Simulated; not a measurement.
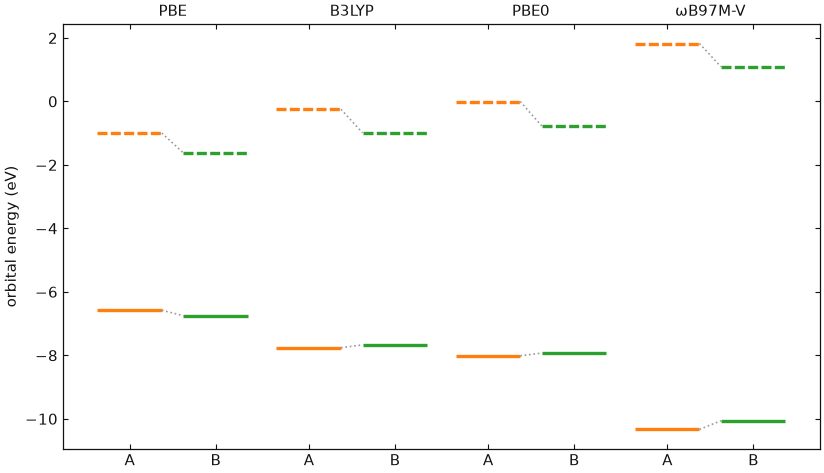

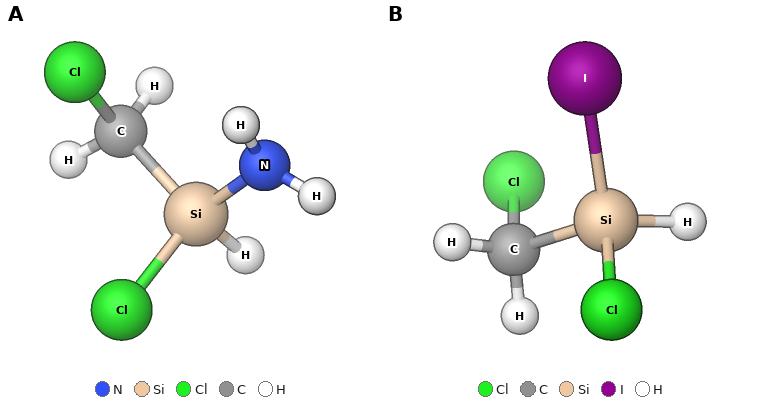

One change: A, CH₅Cl₂NSi (SMILES N[Si@@H](Cl)CCl), becomes B, CH₃Cl₂ISi (SMILES ClC[Si@H](Cl)I). NH₂ on Si is replaced by I. HOMO (solid) and LUMO (dashed) computed in def2-TZVPP at PBE0-D4/def2-TZVP geometries, both minima by their frequencies, gas phase. Empty levels above zero depend strongly on the basis.

What does the change do to HOMO and LUMO?

PBE: the HOMO falls by 0.17 eV, the LUMO falls by 0.62 eV, and the separation goes from 5.58 to 5.13 eV. B3LYP: the HOMO rises by 0.09 eV, the LUMO falls by 0.74 eV, and the separation goes from 7.51 to 6.68 eV. PBE0: the HOMO rises by 0.09 eV, the LUMO falls by 0.77 eV, and the separation goes from 8.01 to 7.16 eV. ωB97M-V: the HOMO rises by 0.27 eV, the LUMO falls by 0.73 eV, and the separation goes from 12.16 to 11.15 eV.

Do the functionals agree on the effect?

Not on every direction; the HOMO shift lies between −0.17 and 0.27 eV and the LUMO shift between −0.77 and −0.62 eV, while the separations themselves differ by up to 6.6 eV between functionals.

Caveats: core potentials past krypton; spin-orbit coupling is left out, and with I it can shift these values; one conformer of each flexible molecule.
